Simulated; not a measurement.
Wannier-function calculation of SiTe2

- system: SiTe2 (P-3m1, 3 atoms in the cell)
- method: maximally localised Wannier functions of r2SCAN bands, plane waves, PAW, no spin polarisation

The structure was built on a prototype by a generator. The geometry comes from this level: r2scan-rvv10. It belongs to a series of runs on one base structure; here: all s p, disentangled.

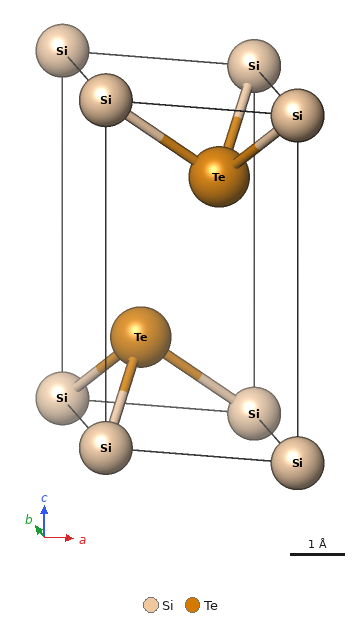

**Figure 1.** The input geometry (ball-and-stick view of the cell of the calculation, seen slightly off an axis). Near neighbours in the crystal (not all of them lie inside the picture): Si has 6 Te at 2.71 Å; Te has 3 Si at 2.71 Å.

## Input file
```yaml
crystal:
  lattice:
    - [3.7828591168, 0.0, 0.0]
    - [-1.8914295584, 3.276052094, 0.0]
    - [0.0, 0.0, 6.7589748434]
  atoms:
    - { symbol: Si, position: [0.0, 0.0, 0.0] }
    - { symbol: Te, position: [0.3333333333, 0.6666666667, 0.2384782037] }
    - { symbol: Te, position: [0.6666666667, 0.3333333333, 0.7615217963] }
kpoints:
  mp_grid: { grid: [6, 6, 4] }
  band_path:
    path:
      - [[0.0, 0.0, 0.0], [0.5, 1.521375170524e-17, -4.053356793631e-18], [0.3333333333333, 0.3333333333333, -4.053356793649e-18], [0.0, 0.0, 0.0], [-8.268875143752e-35, -1.89763589974e-35, 0.5], [0.5, 1.521375170523e-17, 0.5], [0.3333333333333, 0.3333333333333, 0.5], [-8.268875143752e-35, -1.89763589974e-35, 0.5]]
      - [[0.5, 1.521375170523e-17, 0.5], [0.5, 1.521375170524e-17, -4.053356793631e-18]]
      - [[0.3333333333333, 0.3333333333333, 0.5], [0.3333333333333, 0.3333333333333, -4.053356793649e-18]]
    npoints: 10
hamiltonian:
  xc: r2scan
scf:
  occupations: { method: fermi_dirac, width: 0.02 }
  n_extra_bands: 12
output:
  forces: false
  stress: false
  eigenvalues: true
  wannier:
    kmesh: [6, 6, 4]
    projections:
      - { species: Te, l: s, shell: 5 }
      - { species: Te, l: p, shell: 5 }
      - { species: Si, l: s, shell: 3 }
      - { species: Si, l: p, shell: 3 }
    minimise: true
    write_hr: true
    conv_tol: 1.0e-08
    max_iter: 3000
    disentanglement: { window: [-17.42, 24.58], frozen_window: [0.58, 10.08] }
```

## File wannier.win
```
! dft wannier90 interface
! projections by site (counted from 0) and shell: 1 5S, 2 5S, 1 5P, 2 5P, 0 3S, 0 3P
! states of the run's bands (counted from 1): 1-38
num_bands = 38
num_wann  = 12
num_iter  = 2000
conv_tol = 1e-8
conv_window = 5
dis_win_min = -17.42
dis_win_max = 24.58
dis_froz_min = 0.58
dis_froz_max = 10.08
dis_num_iter = 10000
guiding_centres = true
write_hr = true

begin unit_cell_cart
Ang
       3.7828591167501373                      0.0                      0.0
      -1.8914295583750687       3.2760520940431825                      0.0
                      0.0                      0.0             6.7589748434
end unit_cell_cart

begin atoms_frac
Si                       0.0                      0.0                      0.0
Te        0.3333333333333333       0.6666666666666666             0.2384782037
Te        0.6666666666666666       0.3333333333333333             0.7615217963
end atoms_frac

mp_grid = 6 6 4
```

Run as:
```bash
dft run input.yaml --threads 4 --pin off --max-ram 3686MiB --backend cpu --events-out ev --progress --plain --runs-dir out
```

## Log
```
scf.n_extra_bands = 12 over 18 filled bands (N_el = 36.0): the run solves 30 bands
Engine: dft, aarch64-unknown-linux-gnu
Pseudopotentials: kind: paw
Pseudopotential: Si, paw, valence charge 4, recommended cutoff 500 eV (meta_gga), Si.paw
Pseudopotential: Te, paw, valence charge 16, recommended cutoff 500 eV (meta_gga), Te.paw
Functional definition: r2SCAN
  parameter k0 = 0.174
  parameter k1 = 0.065
  parameter a1 = 4.9479
  exchange = r2scan_x(k0 = k0, k1 = k1, a1 = a1)
  correlation = r2scan_c
Crystal: 3 atoms, lattice volume = 83.763 Å³
Basis set: ecut = 500 eV, 2101 PW (Γ), exchange–correlation on 120×120×200 points (64 copies of the dense FFT grid, shifted against one another)
Bands: 30, of which v1, the nominal top of the filled ones, is band 18 counted from 1 (17 counted from 0)
Symmetry: 12 space group operations
Space group: P-3m1 (ITA 164), of the structure as read, at distance tolerance 4.4e-5 Å
k-points: 24 of 144
Non-local potential: Si, projectors of the file, l = 0: 2, l = 1: 2, l = 2: 2
Non-local potential: Te, projectors of the file, l = 0: 2, l = 1: 2, l = 2: 2, l = 3: 2
PAW form: soft (Blöchl's): semilocal exchange-correlation on the pseudo side does not see the compensation charge
PAW frozen core: Si, regenerated for the run's functional (the file was generated under x = pbe(κ = 0.804, μ = 0.2195149727645171), c = pbe(β = 0.06672455060314922))
PAW frozen core: Te, regenerated for the run's functional (the file was generated under x = pbe(κ = 0.804, μ = 0.2195149727645171), c = pbe(β = 0.06672455060314922))
PAW one-centre angular grid: Si, 302 points (default); XC on 160 Gauss nodes
PAW one-centre angular grid: Te, 590 points (default); XC on 160 Gauss nodes
Initial density: superposition of atomic densities (neutral atoms: chi_scale 0, normalization atom), corrected by the library's trained network
Initial wavefunctions: pseudopotential atomic-orbital guess
Functional: x = r2scan, c = r2scan; τ floored in thin density (d = 2e-4 eV/Å³)
SCF iter   1: F=—  HF=-14628.525396 eV  |F-HF|=—  |Δ(HF+E_count)|=         —  Δρ=3.93e-3  dr2=2.46e-2  dr2_τ=6.00e-3  ethr=1.77e-3  ⟨swp⟩=6.5  Hψ=3656  notcnv=0  defer=38
preconditioner: auto → LDOS  [metal: Δε(μ)=0.041 eV  Ē_g=13.091 eV  σ=0.020 eV  W_gap=0.47  n_scr=22 (ndim 8)  ℏωp=16.2 eV  f_vac=0.023  D(μ)=2.36/eV (n_scr^D=22)  β→1.0]
SCF iter   2: F=—  HF=-14628.557703 eV  |F-HF|=—  |Δ(HF+E_count)|=   3.23e-2  Δρ=9.00e-4  dr2=8.33e-4  dr2_τ=3.96e-5  ethr=6.82e-5  ⟨swp⟩=2.8  Hψ=1299  notcnv=0  defer=156
SCF iter   3: F=—  HF=-14628.558172 eV  |F-HF|=—  |Δ(HF+E_count)|=   4.69e-4  Δρ=6.09e-4  dr2=5.45e-4  dr2_τ=1.19e-5  ethr=2.32e-6  ⟨swp⟩=2.0  Hψ=1128  notcnv=0  defer=156
SCF iter   4: F=—  HF=-14628.558049 eV  |F-HF|=—  |Δ(HF+E_count)|=   1.23e-4  Δρ=1.39e-4  dr2=1.72e-5  dr2_τ=5.92e-7  ethr=1.51e-6  ⟨swp⟩=2.0  Hψ=997  notcnv=0  defer=156
SCF iter   5: F=—  HF=-14628.558049 eV  |F-HF|=—  |Δ(HF+E_count)|=   1.41e-7  Δρ=2.73e-5  dr2=3.92e-7  dr2_τ=2.89e-8  ethr=4.78e-8  ⟨swp⟩=2.0  Hψ=998  notcnv=0  defer=156
SCF iter   6: F=-14628.558049 eV  HF=-14628.558049 eV  |F-HF|=1.19e-8  |Δ(HF+E_count)|=   3.04e-7  Δρ=5.80e-6  dr2=3.32e-8  dr2_τ=6.13e-10  ethr=2.78e-10  ⟨swp⟩=9.3  Hψ=3413  notcnv=0
SCF 1 converged in 6 iterations: F = -14628.558049 eV  dr2 = 3.32e-8
  greatest PAW one-centre occupation: 0.997 electrons in one spin orbital (limit 2), on the Te atom at site 2 (counted from 0), in its partial waves of l = 2
```

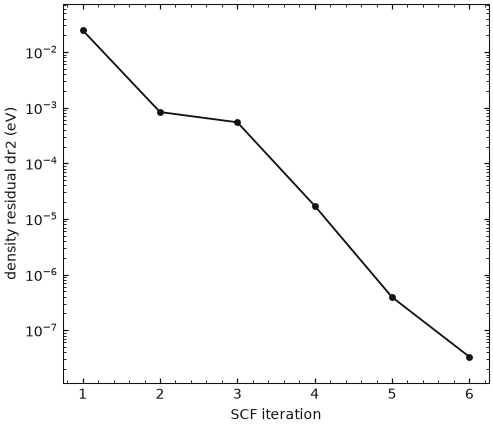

**Figure 2.** Convergence of the self-consistent field: density residual dr2 against the SCF iteration. The residual falls at every step.

```
NSCF: frozen V_eff on 93 k-points
NSCF: frozen V_eff on 27 k-points
the Wannier pass solved 27 of the 144 points of its mesh, and has the states at the others by symmetry: states obtained by the crystal's operations at points that were solved too leave a residual of 2.68e-13 eV (read by the count's bands and the next), within 1.11e-5 eV
NSCF: frozen V_eff on 27 k-points
the Wannier pass solved 27 of the 144 points of its mesh, and has the states at the others by symmetry: states obtained by the crystal's operations at points that were solved too leave a residual of 3.66e-13 eV (read by the count's bands and the next), within 1.11e-5 eV
SCF converged after 6 iterations
Free energy (F): -14628.558049 eV
Harris-Foulkes:  -14628.558049 eV  (|F-HF|=1.19e-8)
Internal energy: -14628.555021 eV  (E = F + TS)
E sigma→0 (E₀):  -14628.556535 eV
Entropy (-TS):   -0.003028 eV (-1.009 meV/atom)
Fermi energy:    8.454497 eV
--- Per-component energies (eV) ---
  E_band       = -536.093320
  E_kinetic    = 402.092802
  E_local      = -2676.144234  (includes V_loc(G=0)·N_el)
  E_nonlocal   = -597.195324
  E_hartree    = 1689.194134
  E_xc         = -281.988593
  E_vxc        = -273.511502  (∫ρ·V_xc dr)
  E_paw        = -9892.174124  (= ΣΔE_a)
  E_vpaw       = -785.398427  (= ΣTr[D̂ρ^β])
  E_aug_tail   = -0.000077  (compensation charges beyond the density's cutoff)
  E_vtau       = 15.686281  (kinetic-family band-sum trace: ∫τ·v_τ [+ j·A + Jᵃ·Aᵃ] dr)
  E_ewald      = -3272.832883
  E_core_change = 0.493278  (= ΣΔE_core)
  E_smearing   = -0.003028  (= −TS)
  E_closure    = 0.000000  (closes the sum)
  Σ components = -14628.558049   (vs F -14628.558049, Δ=0.00e0)
--- Band table (eV; the first three rows and the last of 24) ---
  k-point 0: bands = ["-29.1370", "-29.1370", "-29.1364", "-29.1364", "-29.0945", "-29.0945", "-29.0910", "-29.0910", "-29.0806", "-29.0783", "-5.7171", "-3.5208", "1.5089", "7.5778", "7.7092", "7.7092", "8.2632", "8.2632", "9.7710", "11.9378", "11.9378", "12.0331", "13.9877", "15.5276", "15.5276", "17.0087", "17.8012", "17.8012", "17.8754", "19.0899"]
  k-point 1: bands = ["-29.1370", "-29.1370", "-29.1364", "-29.1364", "-29.0942", "-29.0942", "-29.0913", "-29.0913", "-29.0803", "-29.0786", "-5.6598", "-3.6896", "1.9914", "6.4610", "7.6889", "7.6889", "8.3160", "8.3160", "10.3310", "11.8162", "11.8162", "11.9328", "14.8848", "15.4145", "15.4145", "16.6775", "18.1028", "18.2788", "18.2788", "19.1155"]
  k-point 2: bands = ["-29.1370", "-29.1370", "-29.1364", "-29.1364", "-29.0938", "-29.0938", "-29.0916", "-29.0916", "-29.0798", "-29.0791", "-5.5951", "-3.8558", "2.6351", "5.4313", "7.6713", "7.6713", "8.3675", "8.3675", "10.6409", "11.6991", "11.6991", "11.8548", "15.3139", "15.3139", "15.8389", "16.7067", "18.1585", "18.9487", "18.9487", "18.9661"]
  k-point 23: bands = ["-29.1322", "-29.1315", "-29.1307", "-29.1307", "-29.0974", "-29.0956", "-29.0956", "-29.0935", "-29.0734", "-29.0734", "-2.6173", "-2.6173", "-0.1487", "3.4644", "3.4644", "3.6982", "7.3802", "7.3802", "9.7101", "12.0038", "12.0038", "12.4374", "16.0851", "16.0851", "16.7535", "17.3487", "19.4738", "19.4738", "22.3692", "22.3692"]
Wannier search: line search 1 of at most 3000: gauge-dependent spread (as the search counts it) 8.1059732 Å², largest recent change 1.9e0 Å² and fall left 4.6e-3 Å² against conv_tol 1.0e-8 Å², 0 stops escaped
WARN: [file] 288 periodic images of 288 elements of H(R) lie 4.88e-4 to 1.95e-3 Å beyond their element's nearest image, near the 9.77e-4 Å window within which an element is shared among its images; whether they share it moves the interpolated H(k) by 2.3e-2 eV (Frobenius norm, root mean square over the Brillouin zone); at the model's own mesh points H(k) does not change
```

## File wannier.spreads.toml
```
omega_i_ang2 = 16.469935074280784
omega_d_ang2 = 0.03992771814475472
omega_od_ang2 = 3.742940504964524
omega_total_ang2 = 20.252803297390063
least_projectability = 0.873669352013307
b_vectors_match_mmn = true
n_iter = 79
converged = true
rejected_fitted_steps = 0
dis_converged = true
dis_n_iter = 191
dis_n_moved = 0
dis_level_miss = 0.0060331206539916

[[wannier]]
r = [-0.000022733476166862634, -0.0000007002083276362696, 0.5794848930096969]
spread = 1.593215078682643

[[wannier]]
r = [-0.4688593459622499, 0.27144712872447807, -0.1919591549941249]
spread = 1.6342871321792405

[[wannier]]
r = [-0.0006384391499462898, -0.5417742695394707, -0.1919418385787168]
spread = 1.6342873206938675

[[wannier]]
r = [0.46952102025810966, 0.27032777592430385, -0.19192186248200693]
spread = 1.6342888831596267

[[wannier]]
r = [-0.000000288504420924242, 2.184034422535643, 1.033358782988762]
spread = 1.6709474298118376

[[wannier]]
r = [1.8914308287978048, 1.092017386526577, 5.725044261528039]
spread = 1.6798217929167905

[[wannier]]
r = [1.3394983459301635, 1.4106730311695286, 4.902483427645424]
spread = 1.7336282596737362

[[wannier]]
r = [2.443358242123156, 1.4106754152010041, 4.902481554295268]
spread = 1.7336291709086176

[[wannier]]
r = [1.8914307931825836, 0.4547036555031128, 4.902482626631947]
spread = 1.7336293068186919

[[wannier]]
r = [0.000002429526357193937, 2.8216694887899068, 1.8566936743600595]
spread = 1.7350222346465376

[[wannier]]
r = [-0.5522085659865315, 1.8652191399262201, 1.8566942487337468]
spread = 1.7350227105706306

[[wannier]]
r = [0.5522064466423852, 1.8652158206657823, 1.8566931537782005]
spread = 1.7350239773274678

[[curvature_check]]
after_line_search = 16
omega_tilde_before_ang2 = 5.65817421984986
krylov_steps = 61
lowest_ritz_value_ang2 = -3.3724123914720403
residual_ang2 = 3.3381577075831056e-17
settled = true
first_negative_step = 3
curvature_along_ang2 = -2.420168858250464
angle_rad = 0.7704628416215651
omega_tilde_after_ang2 = 4.404979779742476
outcome = "escaped"

[[curvature_check]]
after_line_search = 79
omega_tilde_before_ang2 = 3.7828682231092787
krylov_steps = 38
lowest_ritz_value_ang2 = 0.0026222713052599747
residual_ang2 = 2.239535453048529e-11
settled = true
outcome = "no-negative-curvature"
```

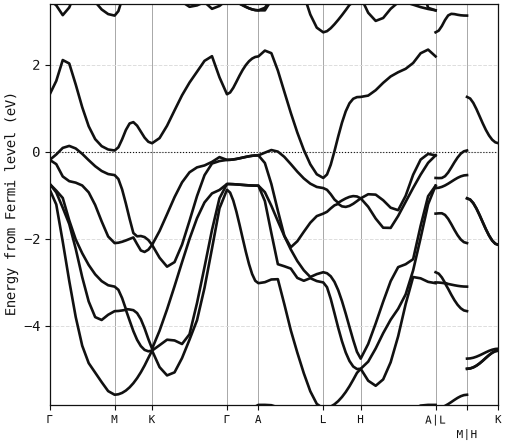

**Figure 3.** Band structure along Γ–M–K–Γ–A–L–H–A|L–M|H–K, with energies from the Fermi level. Bands cross the Fermi level: a metal at this level of theory.

## Summary

| quantity | value |
| --- | --- |
| outcome | converged |
| space group (tolerance 0.01 Å) | P-3m1 (164) |
| electrons treated | 36 |
| free energy | −14628.5580 eV |
| total spread of the Wannier functions | 20.253 Å² |
| Fermi energy | 8.454 eV |
| band gap | none (metallic) |
| hardware | 4 threads of Arm Neoverse V1, 24 GiB of memory available, shared host |
| wall time | 12 s (CPU time 44 s) |
| peak memory | 0.63 GiB |
